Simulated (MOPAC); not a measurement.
**Run report: CH$_{8}$OSiSn, polarizability calculation**

CH$_{8}$OSiSn, computed with PM3, closed shell (MOPAC 23.2.5).

The geometry: force field.

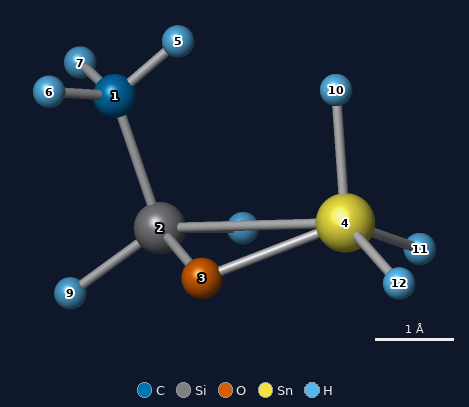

Figure 1. The input geometry (ball-and-stick view, seen at a tilt; atoms are numbered from 1 in the order of the input). Sticks mark near contacts. Bond lengths as drawn: C–H 1.11 to 1.14 Å, C–Si 1.82 Å, H–Si 1.44 to 1.51 Å, H–Sn 1.70 to 1.80 Å, O–Si 1.69 Å, O–Sn 2.02 Å and Si–Sn 3.02 Å.

**Input (calc.mop)**
```
1SCF STATIC PM3 AUX(PRECISION=6) THREADS=1
polarizability of CH8OSiSn

C     0.000000  0    0.000000  0    0.000000  0   0   0   0
Si    1.821782  1    0.000000  0    0.000000  0   1   0   0
O     1.688747  1  108.568040  1    0.000000  0   2   1   0
Sn    2.016441  1  108.857160  1  -78.859240  1   3   2   1
H     1.113650  1  113.442920  1   66.233680  1   1   2   3
H     1.128395  1  110.020540  1  127.584520  1   1   5   2
H     1.141776  1  105.883030  1  111.971520  1   1   5   6
H     1.443542  1  110.197370  1   41.960960  1   2   3   4
H     1.505164  1  110.555970  1 -119.311440  1   2   8   3
H     1.725077  1  108.071380  1   63.954580  1   4   3   2
H     1.798961  1  108.952900  1   85.158370  1   4  10   5
H     1.703963  1  112.595210  1 -151.818230  1   4  10   5
```

Launch command:
```bash
mopac calc.mop
```

**Log**
```
MOPAC v23.2.5
PM3 CALCULATION RESULTS

 *  PM3        - The PM3 Hamiltonian to be used
 *  STATIC     - CALCULATE STATIC FIELD POLARIZABILITIES
 *  1SCF       - DO 1 SCF AND THEN STOP
 *  THREADS=1  - MULTI-THREADING NOT USED
 *  AUX        - OUTPUT AUXILIARY INFORMATION
1SCF STATIC PM3 AUX(PRECISION=6) THREADS=1
 polarizability of CH8OSiSn

  ATOM    CHEMICAL      BOND LENGTH      BOND ANGLE     TWIST ANGLE
 NUMBER    SYMBOL       (ANGSTROMS)      (DEGREES)       (DEGREES)
   (I)                     NA:I           NB:NA:I       NC:NB:NA:I       NA    NB    NC
     1       C          0.00000000       0.0000000       0.0000000        0     0     0
     2      Si          1.82178200  *    0.0000000       0.0000000        1     0     0
     3       O          1.68874700  *  108.5680400  *    0.0000000        2     1     0
     4      Sn          2.01644100  *  108.8571600  *  -78.8592400  *     3     2     1
     5       H          1.11365000  *  113.4429200  *   66.2336800  *     1     2     3
     6       H          1.12839500  *  110.0205400  *  127.5845200  *     1     5     2
     7       H          1.14177600  *  105.8830300  *  111.9715200  *     1     5     6
     8       H          1.44354200  *  110.1973700  *   41.9609600  *     2     3     4
     9       H          1.50516400  *  110.5559700  * -119.3114400  *     2     8     3
    10       H          1.72507700  *  108.0713800  *   63.9545800  *     4     3     2
    11       H          1.79896100  *  108.9529000  *   85.1583700  *     4    10     5
    12       H          1.70396300  *  112.5952100  * -151.8182300  *     4    10     5

          CARTESIAN COORDINATES

    NO.       ATOM           X           Y           Z

     1         C          0.0000      0.0000      0.0000
     2        Si          1.8218      0.0000      0.0000
     3         O          2.3595      1.6008      0.0000
     4        Sn          2.2176      2.3361     -1.8723
     5         H         -0.4430      0.4118     -0.9351
     6         H         -0.4396      0.5224      0.8984
     7         H         -0.3862     -1.0712      0.0834
     8         H          2.3211     -0.6935     -1.1635
     9         H          2.3175     -0.6571      1.2601
    10         H          0.5498      2.3599     -2.3128
    11         H          3.0799      1.1491     -2.9132
    12         H          2.9467      3.8720     -1.9857

           Empirical Formula: C H8 O Si Sn  =    12 atoms

      MOLECULAR POINT GROUP   :   C1

      RHF CALCULATION, NO. OF DOUBLY OCCUPIED LEVELS = 13

 -------------------------------------------------------------------------------
 1SCF STATIC PM3 AUX(PRECISION=6) THREADS=1
 polarizability of CH8OSiSn

     1SCF WAS SPECIFIED, SO BFGS WAS NOT USED
     SCF FIELD WAS ACHIEVED

                              PM3 CALCULATION

          FINAL HEAT OF FORMATION =        -35.35687 KCAL/MOL =    -147.93313 KJ/MOL

          COSMO AREA              =        144.98 SQUARE ANGSTROMS
          COSMO VOLUME            =        144.79 CUBIC ANGSTROMS

          IONIZATION POTENTIAL    =         10.225040 EV
          HOMO LUMO ENERGIES (EV) =        -10.225 -0.400
          NO. OF FILLED LEVELS    =         13
          MOLECULAR WEIGHT        =        182.8491         POINT GROUP:  C1

          MOLECULAR DIMENSIONS (Angstroms)

            Atom       Atom       Distance
            H    12    H     7     6.31067
            H    10    H     9     4.26926
            H    11    H     6     3.78842

          SCF CALCULATIONS        =          1

          WALL-CLOCK TIME         =      0.016 SECONDS
          COMPUTATION TIME        =      0.013 SECONDS

  ATOM    CHEMICAL      BOND LENGTH      BOND ANGLE     TWIST ANGLE
 NUMBER    SYMBOL       (ANGSTROMS)      (DEGREES)       (DEGREES)
   (I)                     NA:I           NB:NA:I       NC:NB:NA:I       NA    NB    NC
     1       C          0.00000000       0.0000000       0.0000000        0     0     0
     2      Si          1.82178200  *    0.0000000       0.0000000        1     0     0
     3       O          1.68874700  *  108.5680400  *    0.0000000        2     1     0
     4      Sn          2.01644100  *  108.8571600  *  -78.8592400  *     3     2     1
     5       H          1.11365000  *  113.4429200  *   66.2336800  *     1     2     3
     6       H          1.12839500  *  110.0205400  *  127.5845200  *     1     5     2
     7       H          1.14177600  *  105.8830300  *  111.9715200  *     1     5     6
     8       H          1.44354200  *  110.1973700  *   41.9609600  *     2     3     4
     9       H          1.50516400  *  110.5559700  * -119.3114400  *     2     8     3
    10       H          1.72507700  *  108.0713800  *   63.9545800  *     4     3     2
    11       H          1.79896100  *  108.9529000  *   85.1583700  *     4    10     5
    12       H          1.70396300  *  112.5952100  * -151.8182300  *     4    10     5

                             CARTESIAN COORDINATES

   1    C        0.000000000     0.000000000     0.000000000
   2   Si        1.821782000     0.000000000     0.000000000
   3    O        2.359530700     1.600841268     0.000000000
   4   Sn        2.217550216     2.336056747    -1.872253735
   5    H       -0.443049243     0.411763063    -0.935080142
   6    H       -0.439586581     0.522401646     0.898407165
   7    H       -0.386201372    -1.071234328     0.083414317
   8    H        2.321062113    -0.693474313    -1.163454448
   9    H        2.317522788    -0.657119476     1.260140362
  10    H        0.549835888     2.359864704    -2.312767930
  11    H        3.079945253     1.149055435    -2.913197233
  12    H        2.946667009     3.871959747    -1.985746383

           Empirical Formula: C H8 O Si Sn  =    12 atoms

      MOLECULAR POINT GROUP   :   C1

                  EIGENVALUES
 -33.86286 -28.58567 -16.95870 -16.08996 -14.55388 -14.28443 -13.28025 -12.86895
 -12.23016 -11.72636 -11.28423 -10.29934 -10.22504  -0.39952   0.52008   0.68305
   0.89895   1.16449   1.75171   2.02944   2.54521   4.36240   4.53458   4.66097

              NET ATOMIC CHARGES AND DIPOLE CONTRIBUTIONS

  ATOM NO.   TYPE          CHARGE      No. of ELECS.   s-Pop       p-Pop
    1          C          -0.317628        4.3176     1.17013     3.14749
    2         Si           0.637200        3.3628     0.94549     2.41731
    3          O          -0.532044        6.5320     1.80173     4.73031
    4         Sn           0.546822        3.4532     1.08498     2.36820
    5          H           0.060868        0.9391     0.93913
    6          H           0.065169        0.9348     0.93483
    7          H           0.051662        0.9483     0.94834
    8          H          -0.126744        1.1267     1.12674
    9          H          -0.092710        1.0927     1.09271
   10          H          -0.108970        1.1090     1.10897
   11          H          -0.093582        1.0936     1.09358
   12          H          -0.090043        1.0900     1.09004
 DIPOLE           X         Y         Z       TOTAL
 POINT-CHG.    -0.384    -0.649    -1.363     1.558
 HYBRID        -0.383     0.056     0.154     0.416
 SUM           -0.767    -0.593    -1.209     1.550

          ATOMIC ORBITAL ELECTRON POPULATIONS

     Atom    s        px        py        pz
    1  C   1.17013   1.08395   1.03177   1.03177
    2 Si   0.94549   0.80676   0.71489   0.89566
    3  O   1.80173   1.87352   1.41345   1.44333
    4 Sn   1.08498   0.85208   0.84433   0.67179
    5  H   0.93913
    6  H   0.93483
    7  H   0.94834
    8  H   1.12674
    9  H   1.09271
   10  H   1.10897
   11  H   1.09358
   12  H   1.09004

    THE F-F METHOD IS PERFORMED USING BOTH AN ENERGY
    AND DIPOLE MOMENT EXPANSION.  THESE RESULTS ARE
    LISTED BELOW AS "H.o.F." AND "Dipole", RESPECTIVELY.

          MOLECULAR WEIGHT =  182.85

          ROTATIONAL CONSTANTS IN CM(-1)

          A =    0.24731837   B =    0.04532612   C =    0.04185882

           PRINCIPAL MOMENTS OF INERTIA IN UNITS OF 10**(-40)*GRAM-CM**2

          A =      113.1851   B =      617.5854   C =      668.7421

 ROTATION MATRIX FOR ORIENTATION OF MOLECULE:

         0.323593   -0.900815   -0.289516
         0.719091    0.035261    0.694020
        -0.614976   -0.432769    0.659178

          CARTESIAN COORDINATES

    NO.       ATOM         X         Y         Z

     1         C       -2.6267    1.1818    0.2280
     2        Si       -2.0372   -0.4593   -0.2994
     3         O       -0.7121   -0.8873    0.6559
     4        Sn        0.9221    0.0768   -0.0269
     5         H       -1.8990    2.0001    0.0257
     6         H       -2.9458    1.2074    1.3101
     7         H       -3.5733    1.4558   -0.3486
     8         H       -1.6588   -0.4300   -1.6922
     9         H       -3.1243   -1.4744   -0.0683
    10         H        0.6704    1.7706    0.1821
    11         H        0.9877   -0.2915   -1.7865
    12         H        2.3323   -0.4768    0.7532

 ENERGY OF "REORIENTED" SYSTEM WITHOUT FIELD:      -35.35687 Kcal/mol

 APPLIED ELECTRIC FIELD MAGNITUDE:         0.10284 VOLTS PER ANGSTROM
    Step  1 of 36 done (+X)
    Step  2 of 36 done (-X)
    Step  3 of 36 done (+2X)
    Step  4 of 36 done (-2X)
    Step  5 of 36 done (+Y)
    Step  6 of 36 done (-Y)
    Step  7 of 36 done (+2Y)
    Step  8 of 36 done (-2Y)
    Step  9 of 36 done (+Y+X)

                     H.o.F.         Dipole

     X             -0.027249      -0.027313
     Y             -0.469376      -0.469391
     X              0.387774       0.387737

 MAGNITUDE:         0.609447       0.609437  (A.U.)
                    1.549059       1.549035  (DEBYE)

 Polarizability Tensor from Heat of Formation:

                     1          2          3
 ------------------------------------------
          1  37.837861
          2   2.575563  32.539349
          3   1.254202   0.670076  32.623349

    ROOT NO.    1           2           3

            31.46862    32.34371    39.18823

         1   0.34141     0.25657     0.90422
         2  -0.92514    -0.07820     0.37150
         3   0.16603    -0.96336     0.21067

 Polarizability Tensor from Dipole Moment:

                     1          2          3
 ------------------------------------------
          1  37.827693
          2   2.575699  32.533545
          3   1.261287   0.686264  32.623754

    ROOT NO.    1           2           3

            31.45809    32.34241    39.18449

         1   0.33845     0.26258     0.90361
         2  -0.92404    -0.08870     0.37188
         3   0.17780    -0.96082     0.21262

 Average Polarizability from:     H.o.F         Dipole
                               34.333519      34.328331  A.U.
                                5.087541       5.086772  ANG.**3
                            1.017481D-23   1.017327D-23  ESU

 *                    *
 * JOB ENDED NORMALLY *
 *                    *

 TOTAL JOB TIME:             0.10 SECONDS

 == MOPAC DONE ==
```

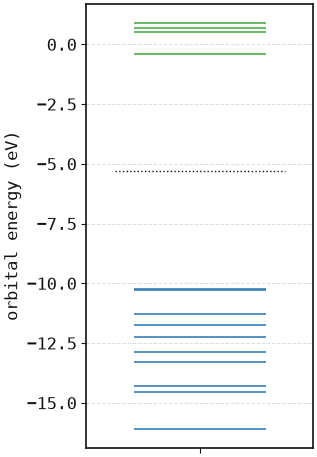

Figure 2. Orbital energies near the frontier; the dotted line parts filled from empty levels, and levels within 0.02 eV of each other stand side by side. Highest filled −10.23 eV, lowest empty −0.40 eV, 9.83 eV apart.

**Results in brief**

- outcome: converged
- heat of formation: −35.36 kcal/mol
- basis functions: 24
- HOMO: −10.22 eV
- LUMO: −0.40 eV
- dipole moment: 1.55 D
- hardware: 1 thread of Arm Neoverse N1, 98 GiB of memory available, shared host
- peak memory: 0.12 GiB

MOPAC's energies along a path are heats of formation.
